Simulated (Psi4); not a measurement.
**Single-point calculation, with input and output: CsCl (charge +1)**

- system: CsCl, charge +1, multiplicity 2
- method: DSD-PBEP86/def2-TZVPP, UKS, core potentials def2 (Psi4 1.11)

The geometry is that of the parent species in another charge or spin state.

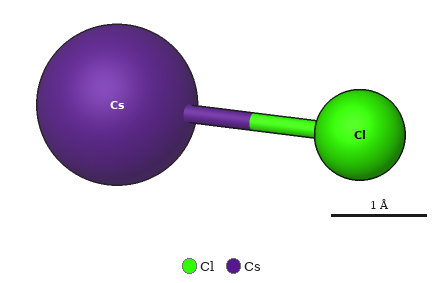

*The input geometry (ball-and-stick view, seen at a tilt). Sticks mark near contacts.*

Bond lengths as drawn: Cl–Cs 2.91 Å.

## Input file (calc.py)
```python
import psi4

psi4.set_memory(1600000000)
psi4.set_num_threads(1)
psi4.core.set_output_file('psi4.out', False)

with open('clcs.xyz') as f:
    atoms = ''.join(f.readlines()[2:])
molecule = psi4.geometry('1 2\n' + atoms + 'symmetry c1')

psi4.set_options({
    'basis': 'def2-TZVPP',
    'reference': 'uks',
    'puream': True,
    'e_convergence': 1e-09,
    'd_convergence': 1e-08,
    'scf_type': 'pk',
    'dft_radial_points': 99,
    'dft_spherical_points': 590,
    'num_frozen_docc': 5,
    'maxiter': 100,
})

result = psi4.energy('dsd-pbep86')
print('E =', round(result, 9))
for k, v in sorted(psi4.core.scalar_variables().items()):
    print(f'{k:45s} {v:18.10f}')
```

## File clcs.xyz
```
2
ClCs
Cl     0.000000     0.000000     0.000000
Cs     0.000000     0.000000     2.906272
```

Hardware: 1 thread of Intel Xeon (Granite Rapids), 32 GiB of memory available, shared host.

Command:
```bash
python calc.py
```

## Output
```
=> Loading Basis Set <=

    Name: DEF2-TZVPP
    Role: ORBITAL
    Keyword: BASIS

    !!!  WARNING: ECP capability is in beta. Please check occupations closely.  !!!

         ---------------------------------------------------------
                                   SCF
                              UKS Reference
                        1 Threads,   1525 MiB Core
         ---------------------------------------------------------

  ==> Geometry <==

    Molecular point group: c1
    Full point group: C_inf_v

    Geometry (in Angstrom), charge = 1, multiplicity = 2:

       Center              X                  Y                   Z               Mass
    ------------   -----------------  -----------------  -----------------  -----------------
         CL           0.000000000000     0.000000000000    -2.300884548728    34.968852682000
         CS           0.000000000000     0.000000000000     0.605387451272   132.905451961000

  Running in c1 symmetry.

  Rotational constants: A = ************  B =      0.07209  C =      0.07209 [cm^-1]
  Rotational constants: A = ************  B =   2161.24863  C =   2161.24863 [MHz]
  Nuclear repulsion =   27.858408721726676

  Charge       = 1
  Multiplicity = 2
  Electrons    = 25
  Nalpha       = 13
  Nbeta        = 12

  ==> Algorithm <==

  SCF Algorithm Type is PK.
  DIIS enabled.
  MOM disabled.
  Fractional occupation disabled.
  Guess Type is SAD.
  Energy threshold   = 1.00e-09
  Density threshold  = 1.00e-08
  Integral threshold = 1.00e-12

  ==> Primary Basis <==

  Basis Set: DEF2-TZVPP
    Blend: DEF2-TZVPP
    Number of shells: 26
    Number of basis functions: 78
    Number of Cartesian functions: 90
    Spherical Harmonics?: true
    Max angular momentum: 3

  Core potential: DEF2-TZVPP
    Number of shells: 4
    Number of ECP primitives: 10
    Number of ECP core electrons: 46
    Max angular momentum: 3

  ==> DFT Potential <==

   => LibXC <=

    Version 7.1.2

   => Composite Functional: DSD-PBEP86 <=

    DSD-PBEP86 SCS Double Hybrid XC Functional (not dispersion corrected)

    Deriv               =              1
    GGA                 =           TRUE
    Meta                =          FALSE

    Exchange Hybrid     =           TRUE
    MP2 Hybrid          =           TRUE

   => Exchange Functionals <=

    0.2800     XC_GGA_X_PBE

   => Exact (HF) Exchange <=

    0.7200               HF

   => Correlation Functionals <=

    0.4400     XC_GGA_C_P86

   => MP2 Correlation <=

    MP2 SCS Hybrid      =           TRUE
    MP2 OS Alpha        =       0.510000
    MP2 SS Alpha        =       0.360000

   => LibXC Density Thresholds  <==

    XC_GGA_C_P86:  1.00E-15
    XC_GGA_X_PBE:  1.00E-15

   => Molecular Quadrature <=

    Radial Scheme          =       TREUTLER
    Pruning Scheme         =           NONE
    Nuclear Scheme         =       TREUTLER

    Blocking Scheme        =         OCTREE
    BS radius alpha        =              1
    Pruning alpha          =              1
    Radial Points          =             99
    Spherical Points       =            590
    Total Points           =         111386
    Total Blocks           =           1037
    Max Points             =            256
    Max Functions          =             78
    Weights Tolerance      =       1.00E-15

  ==> Integral Setup <==

  Using in-core PK algorithm.
   Calculation information:
      Number of atoms:                   2
      Number of AO shells:              26
      Number of primitives:             44
      Number of atomic orbitals:        90
      Number of basis functions:        78

      Integral cutoff                 1.00e-12
      Number of threads:                 1

  Performing in-core PK
  Using 9495642 doubles for integral storage.
  We computed 59664 shell quartets total.
  Whereas there are 61776 unique shell quartets.

  ==> DiskJK: Disk-Based J/K Matrices <==

    J tasked:                  Yes
    K tasked:                  Yes
    wK tasked:                  No
    Memory [MiB]:              953
    Schwarz Cutoff:          1E-12

  Cached 100.0% of DFT collocation blocks in 0.186 [GiB].

  Minimum eigenvalue in the overlap matrix is 2.7967877616E-02.
  Reciprocal condition number of the overlap matrix is 8.4290823059E-03.
    Using symmetric orthogonalization.

  ==> Pre-Iterations <==

  SCF Guess: Superposition of Atomic Densities via on-the-fly atomic UHF (no occupation information).

   -------------------------
    Irrep   Nso     Nmo
   -------------------------
     A         78      78
   -------------------------
    Total      78      78
   -------------------------

  ==> Iterations <==

                        Total Energy        Delta E     RMS |[F,P]|

   @UKS iter SAD:  -479.12674996184853   -4.79127e+02   0.00000e+00
   @UKS iter   1:  -479.56607136899100   -4.39321e-01   2.36807e-03 DIIS/ADIIS
   @UKS iter   2:  -479.58441453414486   -1.83432e-02   6.76760e-04 DIIS/ADIIS
   @UKS iter   3:  -479.58619859025492   -1.78406e-03   2.32212e-04 DIIS/ADIIS
   @UKS iter   4:  -479.58653204467100   -3.33454e-04   5.45521e-05 DIIS
   @UKS iter   5:  -479.58654725412993   -1.52095e-05   1.72483e-05 DIIS
   @UKS iter   6:  -479.58654826691605   -1.01279e-06   3.42481e-06 DIIS
   @UKS iter   7:  -479.58654836517218   -9.82561e-08   1.11348e-06 DIIS
   @UKS iter   8:  -479.58654837850918   -1.33370e-08   3.37774e-07 DIIS
   @UKS iter   9:  -479.58654837976962   -1.26045e-09   1.32771e-07 DIIS
   @UKS iter  10:  -479.58654837995340   -1.83775e-10   4.21177e-08 DIIS
   @UKS iter  11:  -479.58654837997381   -2.04068e-11   1.04884e-08 DIIS
   @UKS iter  12:  -479.58654837997523   -1.42109e-12   1.46977e-09 DIIS
  Energy and wave function converged.

  ==> Post-Iterations <==

   Electrons on quadrature grid:
      Nalpha   =   13.0000002371 ; deviation = 2.371e-07
      Nbeta    =   12.0000003487 ; deviation = 3.487e-07
      Ntotal   =   25.0000005858 ; deviation = 5.858e-07

   @Spin Contamination Metric:   7.419377685E-03
   @S^2 Expected:                7.500000000E-01
   @S^2 Observed:                7.574193777E-01
   @S   Expected:                5.000000000E-01
   @S   Observed:                5.000000000E-01

    Orbital Energies [Eh]
    ---------------------

    Alpha Occupied:

       1A   -103.902963     2A    -10.405324     3A     -7.987123
       4A     -7.963136     5A     -7.963136     6A     -1.421840
       7A     -1.220606     8A     -0.842933     9A     -0.820588
      10A     -0.820588    11A     -0.684739    12A     -0.629581
      13A     -0.629581

    Alpha Virtual:

      14A     -0.140274    15A     -0.089834    16A     -0.088898
      17A     -0.088898    18A     -0.081929    19A     -0.081929
      20A     -0.074078    21A     -0.074078    22A     -0.063058
      23A     -0.047292    24A     -0.032285    25A     -0.032285
      26A     -0.025515    27A     -0.025513    28A     -0.010669
      29A      0.169326    30A      0.169326    31A      0.183149
      32A      0.244307    33A      0.262810    34A      0.262810
      35A      0.264195    36A      0.264195    37A      0.286817
      38A      0.308880    39A      0.308880    40A      0.364508
      41A      0.365704    42A      0.365705    43A      0.371332
      44A      0.371332    45A      0.500922    46A      0.747859
      47A      0.975415    48A      0.975415    49A      0.976914
      50A      0.976914    51A      0.980640    52A      0.980640
      53A      1.066863    54A      1.733113    55A      1.733113
      56A      1.740426    57A      1.740428    58A      1.808071
      59A      2.034707    60A      2.034707    61A      2.055840
      62A      2.055840    63A      2.058251    64A      2.096184
      65A      2.096184    66A      2.226688    67A      2.243309
      68A      2.243309    69A      8.199678    70A      8.199678
      71A      8.210076    72A      8.210093    73A      8.233633
      74A     10.972516    75A     10.988584    76A     10.988584
      77A     19.813649    78A     24.532355

    Beta Occupied:

       1A   -103.892523     2A    -10.395824     3A     -7.957806
       4A     -7.957806     5A     -7.946634     6A     -1.417924
       7A     -1.124116     8A     -0.820417     9A     -0.819162
      10A     -0.819162    11A     -0.610317    12A     -0.610317

    Beta Virtual:

      13A     -0.291578    14A     -0.138975    15A     -0.088770
      16A     -0.088770    17A     -0.087905    18A     -0.081885
      19A     -0.081884    20A     -0.072384    21A     -0.072384
      22A     -0.061234    23A     -0.046392    24A     -0.030692
      25A     -0.030692    26A     -0.025512    27A     -0.025511
      28A     -0.003763    29A      0.173396    30A      0.173396
      31A      0.213752    32A      0.251258    33A      0.263314
      34A      0.263314    35A      0.265708    36A      0.265708
      37A      0.326010    38A      0.326010    39A      0.343727
      40A      0.369509    41A      0.369510    42A      0.384686
      43A      0.423015    44A      0.423015    45A      0.544307
      46A      0.762238    47A      0.976783    48A      0.976783
      49A      0.977467    50A      0.977467    51A      0.983436
      52A      0.983436    53A      1.075086    54A      1.743372
      55A      1.743375    56A      1.766536    57A      1.766536
      58A      1.854427    59A      2.089767    60A      2.089768
      61A      2.089872    62A      2.089872    63A      2.096804
      64A      2.096804    65A      2.122165    66A      2.252151
      67A      2.252151    68A      2.293029    69A      8.211468
      70A      8.211484    71A      8.213201    72A      8.213201
      73A      8.252529    74A     10.994092    75A     10.994092
      76A     11.015225    77A     19.813979    78A     24.546682

    Final Occupation by Irrep:
              A
    DOCC [    12 ]
    SOCC [     1 ]
    NA   [    13 ]
    NB   [    12 ]

  @UKS Final Energy:  -479.58654837997523

   => Energetics <=

    Nuclear Repulsion Energy =             27.8584087217266756
    One-Electron Energy =                -718.9260160502608414
    Two-Electron Energy =                 220.3703959308643618
    DFT Exchange-Correlation Energy =      -8.8893369823053483
    Empirical Dispersion Energy =           0.0000000000000000
    VV10 Nonlocal Energy =                  0.0000000000000000
    Total Energy =                       -479.5865483799752269

  UHF NO Occupations:
  HONO-2 :   11  A 1.9997938
  HONO-1 :   12  A 1.9968900
  HONO-0 :   13  A 1.0000000
  LUNO+0 :   14  A 0.0031100
  LUNO+1 :   15  A 0.0002062
  LUNO+2 :   16  A 0.0002062
  LUNO+3 :   17  A 0.0001834

Computation Completed

Properties will be evaluated at   0.000000,   0.000000,   0.000000 [a0]

Properties computed using the SCF density matrix

 Multipole Moments:

 ------------------------------------------------------------------------------------
     Multipole            Electronic (a.u.)      Nuclear  (a.u.)        Total (a.u.)
 ------------------------------------------------------------------------------------

 L = 1.  Multiply by 2.5417464519 to convert [e a0] to [Debye]
 Dipole X            :          0.0000008            0.0000000            0.0000008
 Dipole Y            :         -0.0000015            0.0000000           -0.0000015
 Dipole Z            :         64.4823151          -63.6205596            0.8617555
 Magnitude           :                                                    0.8617555

 ------------------------------------------------------------------------------------

	total time  =          3 seconds =       0.05 minutes

   => Loading Basis Set <=

    Name: (DEF2-TZVPP AUX)
    Role: RIFIT
    Keyword: DF_BASIS_MP2

	 --------------------------------------------------------
	                          DF-MP2
	      2nd-Order Density-Fitted Moller-Plesset Theory
	              UMP2 Wavefunction,   1 Threads

	 --------------------------------------------------------

	 --------------------------------------------------------
	                 NBF =    78, NAUX =   232
	 --------------------------------------------------------
	   CLASS    FOCC     OCC    AOCC    AVIR     VIR    FVIR
	   ALPHA       5      13       8      65      65       0
	    BETA       5      12       7      66      66       0
	 --------------------------------------------------------

	-----------------------------------------------------------
	 ==================> DF-MP2 Energies <====================
	-----------------------------------------------------------
	 Reference Energy          =    -479.5865483799752269 [Eh]
	 Singles Energy            =      -0.0000000000000000 [Eh]
	 Same-Spin Energy          =      -0.0807113784312447 [Eh]
	 Opposite-Spin Energy      =      -0.2471665371652185 [Eh]
	 Correlation Energy        =      -0.3278779155964632 [Eh]
	 Total Energy              =    -479.9144262955716727 [Eh]
	-----------------------------------------------------------
	 ================> DF-SCS-MP2 Energies <==================
	-----------------------------------------------------------
	 SCS Same-Spin Scale       =       0.3600000000000000 [-]
	 SCS Opposite-Spin Scale   =       0.5100000000000000 [-]
	 SCS Same-Spin Energy      =      -0.0290560962352481 [Eh]
	 SCS Opposite-Spin Energy  =      -0.1260549339542614 [Eh]
	 SCS Correlation Energy    =      -0.3235036374086770 [Eh]
	 SCS Total Energy          =    -479.9100520173839186 [Eh]
	-----------------------------------------------------------

    DSD-PBEP86 Energy Summary
    -------------------------
    DFT Reference Energy                  =  -479.5865483799752269
    Scaled MP2 Correlation                =    -0.1551110301895095
    @Final double-hybrid DFT total energy =  -479.7416594101647433

	total time  =          0 seconds =       0.00 minutes
```

## Standard output
```
E = -479.74165941
CURRENT ENERGY                                   -479.7416594102
CURRENT REFERENCE ENERGY                         -479.5865483800
DD SOLVATION ENERGY                                 0.0000000000
DFT FUNCTIONAL TOTAL ENERGY                      -479.5865483800
DFT TOTAL ENERGY                                 -479.7416594102
DFT VV10 ENERGY                                     0.0000000000
DFT XC ENERGY                                      -8.8893369823
DOUBLE-HYBRID CORRECTION ENERGY                    -0.1551110302
DSD-PBEP86 DOUBLE-HYBRID CORRECTION ENERGY         -0.1551110302
DSD-PBEP86 TOTAL ENERGY                          -479.7416594102
GRID ELECTRONS ALPHA                               13.0000002371
GRID ELECTRONS BETA                                12.0000003487
GRID ELECTRONS TOTAL                               25.0000005858
NUCLEAR REPULSION ENERGY                           27.8584087217
ONE-ELECTRON ENERGY                              -718.9260160503
PCM POLARIZATION ENERGY                             0.0000000000
PE ENERGY                                           0.0000000000
SCF ITERATION ENERGY                             -479.5865483800
SCF ITERATIONS                                     12.0000000000
SCF TOTAL ENERGY                                 -479.5865483800
TWO-ELECTRON ENERGY                               220.3703959309
XC GRID RADIAL POINTS                              99.0000000000
XC GRID SPHERICAL POINTS                          590.0000000000
XC GRID TOTAL POINTS                           111386.0000000000
```

## Results in brief

| quantity | value |
| --- | --- |
| outcome | converged |
| total energy | −479.741659 hartree |
| SCF energy | −479.586548 hartree |
| basis functions | 78 |
| ⟨S²⟩ | 0.757 |
| wall time | 4.2 s |
| peak memory | 0.49 GiB |
